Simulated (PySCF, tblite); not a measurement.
# C₄H₅ClO: protonation, NMR shifts, part 2 of 4

tblite 0.8.0 and PySCF 2.14.0. Atoms count from 0. Earlier steps stand in the parts before.

### 7 Geometry optimisation with GFN2-xTB

This step treats C₄H₆ClO+, `CC(=[Cl+])[C@@H]1CO1`.

The job: settings as JSON, then the geometry in Å.

```
{"job": {"kind": "relax", "xc": "GFN2-xTB", "basis": "xTB"}, "charge": 1, "multiplicity": 1}
C      1.709200     0.166200     0.520300
C      0.739300     0.563900    -0.355400
Cl     0.832300     2.063600    -1.173000
C     -0.462300    -0.225400    -0.687600
C     -1.557700    -0.388400     0.312600
O     -0.651300    -1.431400     0.044800
H      2.556100     0.806500     0.738300
H      1.598500    -0.791300     1.015600
H     -0.689900    -0.294100    -1.740100
H     -2.587300    -0.553100    -0.052500
H     -1.467300     0.104300     1.270000
H      2.101500    -0.153300    -0.395400
```

Log:

```text
step      E/eV     max force
  0    -535.48235    3.935
  1    -535.79247    2.262
  2    -535.97629    1.901
  3    -536.19353    1.122
  4    -536.25707    0.938
  5    -536.35912    0.912
  6    -536.38937    0.808
  7    -536.43694    0.525
  8    -536.46251    0.488
  9    -536.48475    0.407
 10    -536.49998    0.467
 11    -536.51018    0.312
 12    -536.51500    0.159
 13    -536.51718    0.120
 14    -536.51846    0.092
 15    -536.51962    0.097
 16    -536.52098    0.135
 17    -536.52304    0.198
 18    -536.52663    0.233
 19    -536.53275    0.212
 20    -536.54091    0.247
 21    -536.54885    0.240
 22    -536.55738    0.239
 23    -536.56495    0.231
 24    -536.57102    0.180
 25    -536.57648    0.179
 26    -536.57906    0.134
 27    -536.58032    0.103
 28    -536.58106    0.075
 29    -536.58170    0.060
 30    -536.58227    0.056
 31    -536.58251    0.048
 32    -536.58277    0.035
 33    -536.58295    0.035
 34    -536.58308    0.034
 35    -536.58323    0.036
 36    -536.58342    0.033
 37    -536.58358    0.028
 38    -536.58370    0.031
 39    -536.58379    0.032
 40    -536.58389    0.032
 41    -536.58400    0.027
 42    -536.58409    0.025
 43    -536.58416    0.028
 44    -536.58422    0.022
 45    -536.58429    0.019
 46    -536.58433    0.015
 47    -536.58435    0.017
 48    -536.58437    0.015
 49    -536.58439    0.009
```

The steps of the relaxation: (not every step is listed)

| step | energy from step 0 (eV) | largest force (eV/Å) |
| --- | --- | --- |
| 0 | 0.0000 | 3.9354 |
| 1 | -0.3101 | 2.2621 |
| 2 | -0.4939 | 1.9014 |
| 3 | -0.7112 | 1.1215 |
| 4 | -0.7747 | 0.9383 |
| 5 | -0.8768 | 0.9125 |
| 6 | -0.9070 | 0.8082 |
| 7 | -0.9546 | 0.5251 |
| 8 | -0.9802 | 0.4881 |
| 11 | -1.0278 | 0.3121 |
| 14 | -1.0361 | 0.0923 |
| 17 | -1.0407 | 0.1977 |
| 20 | -1.0586 | 0.2467 |
| 23 | -1.0826 | 0.2313 |
| 26 | -1.0967 | 0.1343 |
| 29 | -1.0993 | 0.0604 |
| 32 | -1.1004 | 0.0353 |
| 35 | -1.1009 | 0.0356 |
| 38 | -1.1014 | 0.0308 |
| 41 | -1.1016 | 0.0274 |
| 44 | -1.1019 | 0.0224 |
| 45 | -1.1019 | 0.0188 |
| 46 | -1.1020 | 0.0149 |
| 47 | -1.1020 | 0.0172 |
| 48 | -1.1020 | 0.0148 |
| 49 | -1.1020 | 0.0095 |

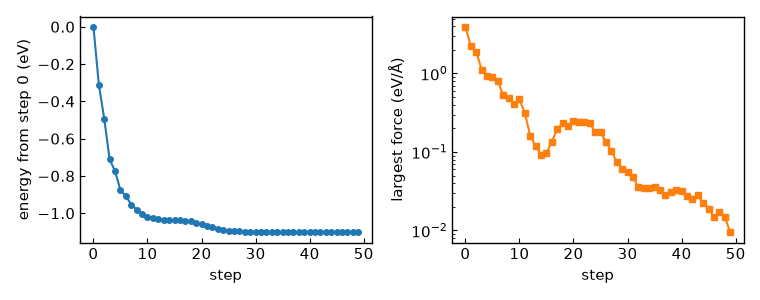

Energy and force, step by step.

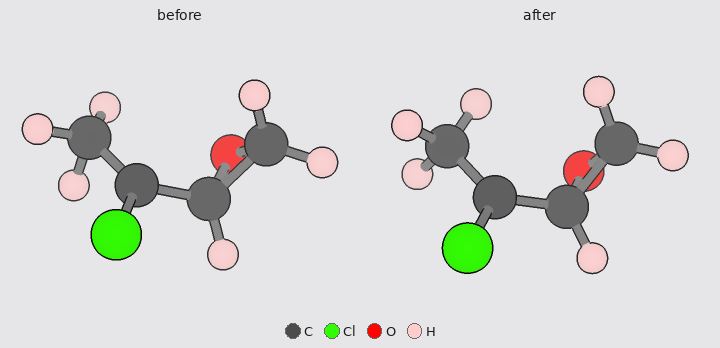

Before and after, at one scale.

Distances of close pairs at the start and the end, largest changes first:

| bond | before (Å) | after (Å) | change (Å) |
| --- | --- | --- | --- |
| C0–C1 | 1.366 | 1.450 | +0.084 |
| C1–Cl2 | 1.711 | 1.651 | -0.059 |
| C0–H11 | 1.046 | 1.101 | +0.055 |
| C4–O5 | 1.408 | 1.372 | -0.035 |
| C3–O5 | 1.424 | 1.391 | -0.032 |
| C1–C3 | 1.476 | 1.449 | -0.026 |
| C4–H9 | 1.105 | 1.086 | -0.019 |
| C3–C4 | 1.492 | 1.508 | +0.016 |

The end geometry stands in the next job.

### 8 Infrared spectrum with GFN2-xTB

The job: settings as JSON, then the geometry in Å.

```
{"job": {"kind": "ir", "xc": "GFN2-xTB", "basis": "xTB"}, "charge": 1, "multiplicity": 1}
C      1.693260     0.125506     0.406443
C      0.698587     0.614809    -0.528592
Cl     0.947052     2.009979    -1.376425
C     -0.509639    -0.144375    -0.780762
C     -1.422382    -0.490185     0.369148
O     -0.578355    -1.408212    -0.203605
H      2.276935     0.922502     0.865269
H      1.264582    -0.556924     1.141873
H     -1.000663    -0.002957    -1.741367
H     -2.479263    -0.560619     0.129343
H     -1.182418    -0.153071     1.372445
H      2.413349    -0.488847    -0.156173
```

Log:

```text
mode    cm-1     km/mol
  1      91.5      9.60
  2     110.9      9.85
  3     230.1      2.37
  4     235.1     11.62
  5     333.8      2.14
  6     433.1      4.85
  7     519.3     10.35
  8     732.2      2.06
  9     844.5    107.14
 10     892.3     20.89
 11     919.8     94.13
 12     962.3     23.21
 13     980.9     13.27
 14     986.7      3.30
 15    1075.4     19.54
 16    1091.9     12.68
 17    1131.1    138.45
 18    1244.0     65.25
 19    1266.3    133.80
 20    1301.6    115.46
 21    1336.1     34.08
 22    1363.9     61.10
 23    1402.8     87.68
 24    1447.7     11.96
 25    2883.4     85.77
 26    2997.1     10.04
 27    3010.7     48.60
 28    3019.9     18.87
 29    3034.8     16.80
 30    3040.4      0.62
ZPE 232.791  H(298)-E 252.933  G(298)-E 151.546 kJ/mol  S 340.05 J/(mol K)
```

Which atoms move in the most intense modes:

| cm⁻¹ | km/mol | atoms |
| --- | --- | --- |
| 844 | 107.1 | H9 26 %, H10 17 %, C1 16 %, H7 10 % |
| 920 | 94.1 | C3 30 %, O5 18 %, C4 18 % |
| 1131 | 138.4 | C1 41 %, H8 17 %, H7 15 %, C0 13 % |
| 1244 | 65.2 | H8 48 %, O5 11 %, C3 11 % |
| 1266 | 133.8 | C1 39 %, H8 17 %, H6 16 % |
| 1302 | 115.5 | H6 35 %, H11 27 %, H7 15 % |
| 1403 | 87.7 | H7 34 %, H6 31 %, C0 22 % |
| 2883 | 85.8 | H11 90 % |

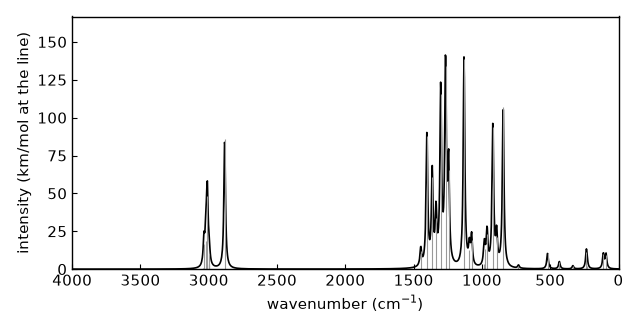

The infrared spectrum from these modes, unscaled. Lines are broadened to a width of 14 cm⁻¹ (Lorentzian).

### 9 Relaxing the molecule at PBE0-D3(BJ)/def2-SVP

This step treats C4H6ClO+, `CC(=[Cl+])[C@@H]1CO1`.

Settings changed since step 8:

```diff
@@ -1,2 +1,2 @@
-{"job": {"kind": "ir", "xc": "GFN2-xTB", "basis": "xTB"}, "charge": 1, "multiplicity": 1}
+{"job": {"xc": "PBE0", "basis": "def2-SVP", "d3": "d3bj", "grid": 1, "kind": "geom"}, "charge": 1, "multiplicity": 1}
 C      1.693260     0.125506     0.406443
```

Log:

```text
step   0  E = -690.37654876  max force = 0.008430
step   1  E = -690.37801535  max force = 0.001517
step   2  E = -690.37803820  max force = 0.000694
step   3  E = -690.37806647  max force = 0.000868
step   4  E = -690.37807853  max force = 0.000255
optimisation converged
```

Run time: 41 s. Hardware: 1 thread of Arm Neoverse N1, shared host; peak memory 0.51 GiB.

Relaxation path:

| step | energy from step 0 (eV) | largest force component (eV/Å) |
| --- | --- | --- |
| 0 | 0.0000 | 0.4335 |
| 1 | -0.0399 | 0.0780 |
| 2 | -0.0405 | 0.0357 |
| 3 | -0.0413 | 0.0446 |
| 4 | -0.0416 | 0.0131 |

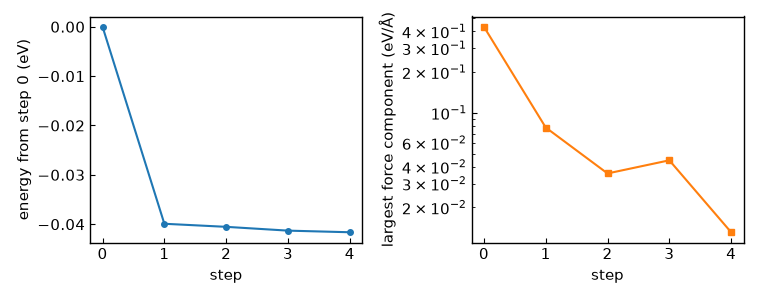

Energy and largest force along the relaxation.

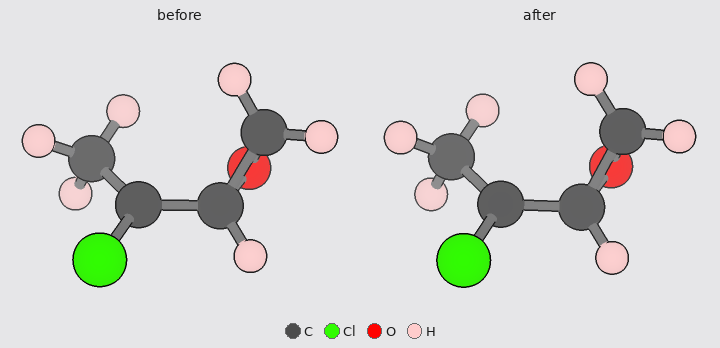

The geometry before (left) and after (right).

Distances of close pairs at the start and the end, largest changes first:

| bond | before (Å) | after (Å) | change (Å) |
| --- | --- | --- | --- |
| C3–C4 | 1.508 | 1.524 | +0.016 |
| C1–C3 | 1.449 | 1.437 | -0.013 |
| C4–H10 | 1.085 | 1.098 | +0.012 |
| C4–H9 | 1.086 | 1.098 | +0.012 |
| C0–H11 | 1.101 | 1.113 | +0.011 |
| C0–H6 | 1.089 | 1.099 | +0.010 |
| C3–H8 | 1.088 | 1.097 | +0.009 |
| C0–C1 | 1.450 | 1.458 | +0.008 |

The final coordinates are the input of the step that follows.

| at the end point | value |
| --- | --- |
| point group (found at 0.08 Å tolerance) | C1 |
| rotational constants (GHz, main isotopes) | 5.873, 1.917, 1.605 |

### 10 Harmonic vibrations (C₄H₆ClO+, CC(=[Cl+])[C@@H]1CO1): PBE0-D3(BJ)/def2-SVP

The job: settings as JSON, then the geometry in Å.

```
{"job": {"xc": "PBE0", "basis": "def2-SVP", "d3": "d3bj", "grid": 2, "kind": "hessian"}, "charge": 1, "multiplicity": 1}
C      1.686329     0.144440     0.432299
C      0.678721     0.566173    -0.533002
Cl     0.900306     1.956720    -1.404264
C     -0.502586    -0.200893    -0.815450
C     -1.399659    -0.486488     0.382820
O     -0.597858    -1.447747    -0.189477
H      2.195123     0.993182     0.910012
H      1.290750    -0.588450     1.148176
H     -0.998177    -0.062551    -1.784100
H     -2.469033    -0.498683     0.134204
H     -1.120819    -0.134406     1.384487
H      2.456295    -0.395061    -0.162713
```

Log:

```text
coarse grid: 10776 points
cycle   1  E = -690.1922315393  dE =  1.280e+00  |g| = 6.656e-01  |ddm| = 3.669e+00
cycle   2  E = -689.7171981040  dE =  4.750e-01  |g| = 1.613e+00  |ddm| = 2.417e+00
cycle   3  E = -690.2851252897  dE = -5.679e-01  |g| = 1.778e-01  |ddm| = 1.837e+00
cycle   4  E = -690.2917020460  dE = -6.577e-03  |g| = 9.305e-02  |ddm| = 3.534e-01
cycle   5  E = -690.2939664329  dE = -2.264e-03  |g| = 1.668e-02  |ddm| = 1.220e-01
cycle   6  E = -690.2940294678  dE = -6.303e-05  |g| = 7.163e-03  |ddm| = 2.667e-02
cycle   7  E = -690.2940432953  dE = -1.383e-05  |g| = 1.549e-03  |ddm| = 9.351e-03
cycle   8  E = -690.2940440712  dE = -7.759e-07  |g| = 6.131e-04  |ddm| = 2.657e-03
final grid: 100024 points
cycle   9  E = -690.3781158810  dE = -1.856e-05  |g| = 9.305e-03  |ddm| = 2.518e-02
cycle  10  E = -690.3780905536  dE =  2.533e-05  |g| = 1.473e-02  |ddm| = 2.042e-02
cycle  11  E = -690.3781335093  dE = -4.296e-05  |g| = 1.561e-03  |ddm| = 1.396e-02
cycle  12  E = -690.3781340516  dE = -5.423e-07  |g| = 2.615e-04  |ddm| = 1.783e-03
cycle  13  E = -690.3781340692  dE = -1.762e-08  |g| = 8.539e-05  |ddm| = 4.245e-04
cycle  14  E = -690.3781340711  dE = -1.849e-09  |g| = 2.760e-05  |ddm| = 1.229e-04
cycle  15  E = -690.3781340713  dE = -1.885e-10  |g| = 7.687e-06  |ddm| = 4.181e-05
cycle  16  E = -690.3781340713  dE = -1.614e-11  |g| = 2.350e-06  |ddm| = 1.290e-05
converged SCF energy = -690.3781340713

mode    cm-1
  1     121.5
  2     131.3
  3     237.9
  4     260.3
  5     359.6
  6     464.5
  7     546.3
  8     759.5
  9     823.7
 10     869.7
 11     937.4
 12     958.7
 13     999.0
 14    1024.7
 15    1140.2
 16    1151.0
 17    1197.9
 18    1285.7
 19    1313.0
 20    1347.7
 21    1374.7
 22    1438.4
 23    1470.1
 24    1512.0
 25    3004.5
 26    3118.3
 27    3129.9
 28    3187.4
 29    3212.8
 30    3242.2
ZPE 242.960  H(298)-E 262.433  G(298)-E 162.439 kJ/mol  S 335.38 J/(mol K)
```

It took 6.2 min on 1 thread of Arm Neoverse N1, shared host; peak memory 1.7 GiB.

Zero-point energy 242.96 kJ/mol (xTB gave 232.79).

### 11 Single point (C4H6ClO+, CC(=[Cl+])[C@@H]1CO1): PBE0-D3(BJ)/def2-TZVP

Geometry: PBE0-D3(BJ)/def2-SVP.

Settings changed since step 10:

```diff
@@ -1,2 +1,2 @@
-{"job": {"xc": "PBE0", "basis": "def2-SVP", "d3": "d3bj", "grid": 2, "kind": "hessian"}, "charge": 1, "multiplicity": 1}
+{"job": {"kind": "sp", "xc": "PBE0", "basis": "def2-TZVP", "d3": "d3bj", "grid": 2}, "charge": 1, "multiplicity": 1}
 C      1.686329     0.144440     0.432299
```

Log:

```text
coarse grid: 10776 points
cycle   1  E = -690.7071493448  dE =  1.309e+00  |g| = 6.696e-01  |ddm| = 2.695e+00
cycle   2  E = -690.2847064451  dE =  4.224e-01  |g| = 1.571e+00  |ddm| = 1.683e+00
cycle   3  E = -690.7972020280  dE = -5.125e-01  |g| = 1.594e-01  |ddm| = 1.328e+00
cycle   4  E = -690.8016991996  dE = -4.497e-03  |g| = 9.502e-02  |ddm| = 2.357e-01
cycle   5  E = -690.8038892502  dE = -2.190e-03  |g| = 1.675e-02  |ddm| = 9.024e-02
cycle   6  E = -690.8039427542  dE = -5.350e-05  |g| = 7.335e-03  |ddm| = 1.888e-02
cycle   7  E = -690.8039568383  dE = -1.408e-05  |g| = 1.698e-03  |ddm| = 7.171e-03
cycle   8  E = -690.8039576004  dE = -7.621e-07  |g| = 7.336e-04  |ddm| = 2.018e-03
final grid: 100024 points
cycle   9  E = -690.7949500658  dE = -5.039e-05  |g| = 1.017e-02  |ddm| = 5.330e-02
cycle  10  E = -690.7949229456  dE =  2.712e-05  |g| = 1.578e-02  |ddm| = 1.477e-02
cycle  11  E = -690.7949684467  dE = -4.550e-05  |g| = 1.999e-03  |ddm| = 1.041e-02
cycle  12  E = -690.7949691954  dE = -7.486e-07  |g| = 4.246e-04  |ddm| = 1.776e-03
cycle  13  E = -690.7949692337  dE = -3.837e-08  |g| = 1.571e-04  |ddm| = 4.357e-04
cycle  14  E = -690.7949692400  dE = -6.212e-09  |g| = 3.927e-05  |ddm| = 1.586e-04
converged SCF energy = -690.7949692400
```

Wall time 22 s (1 thread of Arm Neoverse N1, shared host); peak memory 0.69 GiB.

### 12 Relaxing the molecule with GFN2-xTB

This step treats C₄H₆ClO+, `C=C(Cl)[C@@H]1C[OH+]1`.

The job: settings as JSON, then the geometry in Å.

```
{"job": {"kind": "relax", "xc": "GFN2-xTB", "basis": "xTB"}, "charge": 1, "multiplicity": 1}
C      1.709200     0.166200     0.520300
C      0.739300     0.563900    -0.355400
Cl     0.832300     2.063600    -1.173000
C     -0.462300    -0.225400    -0.687600
C     -1.557700    -0.388400     0.312600
O     -0.651300    -1.431400     0.044800
H      2.556100     0.806500     0.738300
H      1.598500    -0.791300     1.015600
H     -0.689900    -0.294100    -1.740100
H     -2.587300    -0.553100    -0.052500
H     -1.467300     0.104300     1.270000
H     -0.358000    -1.649900     0.975400
```

Log:

```text
step      E/eV     max force
  0    -535.66565    2.416
  1    -535.84007    1.676
  2    -535.92108    0.952
  3    -535.98058    0.802
  4    -536.02006    0.679
  5    -536.05992    0.649
  6    -536.08980    0.529
  7    -536.11190    0.390
  8    -536.12416    0.252
  9    -536.12989    0.137
 10    -536.13226    0.117
 11    -536.13417    0.128
 12    -536.13582    0.127
 13    -536.13700    0.078
 14    -536.13771    0.082
 15    -536.13819    0.055
 16    -536.13856    0.061
 17    -536.13880    0.043
 18    -536.13893    0.032
 19    -536.13901    0.026
 20    -536.13907    0.019
 21    -536.13911    0.014
 22    -536.13914    0.015
 23    -536.13917    0.012
 24    -536.13919    0.014
 25    -536.13921    0.014
 26    -536.13923    0.018
 27    -536.13926    0.019
 28    -536.13928    0.012
 29    -536.13929    0.008
```

The steps of the relaxation:

| step | energy from step 0 (eV) | largest force (eV/Å) |
| --- | --- | --- |
| 0 | 0.0000 | 2.4156 |
| 1 | -0.1744 | 1.6764 |
| 2 | -0.2554 | 0.9524 |
| 3 | -0.3149 | 0.8024 |
| 4 | -0.3544 | 0.6790 |
| 5 | -0.3943 | 0.6487 |
| 6 | -0.4241 | 0.5289 |
| 7 | -0.4462 | 0.3897 |
| 8 | -0.4585 | 0.2525 |
| 9 | -0.4642 | 0.1373 |
| 10 | -0.4666 | 0.1167 |
| 11 | -0.4685 | 0.1282 |
| 12 | -0.4702 | 0.1267 |
| 13 | -0.4713 | 0.0777 |
| 14 | -0.4721 | 0.0821 |
| 15 | -0.4725 | 0.0550 |
| 16 | -0.4729 | 0.0612 |
| 17 | -0.4731 | 0.0427 |
| 18 | -0.4733 | 0.0316 |
| 19 | -0.4734 | 0.0264 |
| 20 | -0.4734 | 0.0192 |
| 21 | -0.4735 | 0.0145 |
| 22 | -0.4735 | 0.0150 |
| 23 | -0.4735 | 0.0116 |
| 24 | -0.4735 | 0.0142 |
| 25 | -0.4736 | 0.0140 |
| 26 | -0.4736 | 0.0178 |
| 27 | -0.4736 | 0.0186 |
| 28 | -0.4736 | 0.0121 |
| 29 | -0.4736 | 0.0083 |

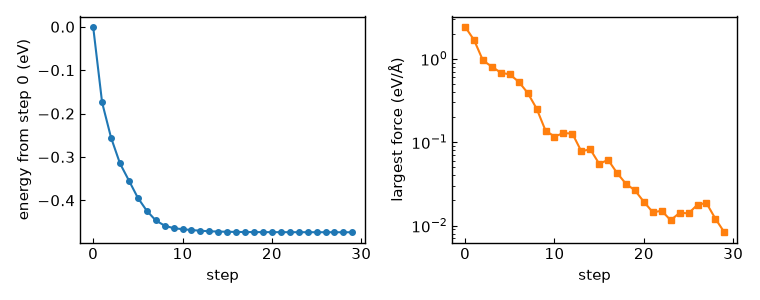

Energy and largest force along the relaxation.

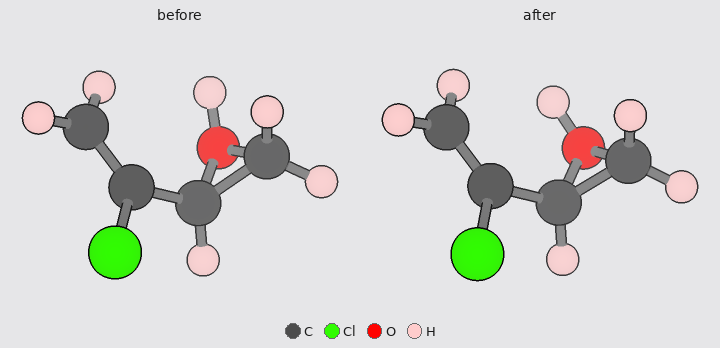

The geometry before (left) and after (right).

Distances of close pairs at the start and the end, largest changes first:

| bond | before (Å) | after (Å) | change (Å) |
| --- | --- | --- | --- |
| C0–C1 | 1.366 | 1.324 | -0.041 |
| C4–O5 | 1.408 | 1.441 | +0.034 |
| C3–O5 | 1.424 | 1.450 | +0.026 |
| C3–C4 | 1.492 | 1.469 | -0.023 |
| C4–H9 | 1.105 | 1.085 | -0.020 |
| C1–Cl2 | 1.711 | 1.729 | +0.018 |
| C1–C3 | 1.476 | 1.491 | +0.016 |
| O5–H11 | 1.000 | 0.985 | -0.015 |

The next job starts from the end point, and lists it.

(Continued in part 3 of 4.)
